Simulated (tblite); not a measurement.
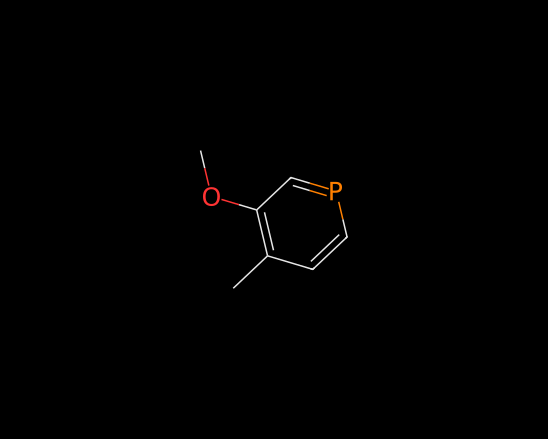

Simulated data, not a measurement (program: tblite).

2D structure.

Write the SMILES.

COc1cpccc1C

What is the molecular formula?

C7H9OP.

An optimisation with GFN2-xTB gave a structure of which point group?

Cs. Other conformers may differ.

Run time: the GFN2-xTB harmonic vibrations run behind this (18 atoms in its input) took 0.5 s on one thread of AMD EPYC 9R45, with a peak memory of 0.18 GiB. The host was shared with other jobs, which can slow a run.
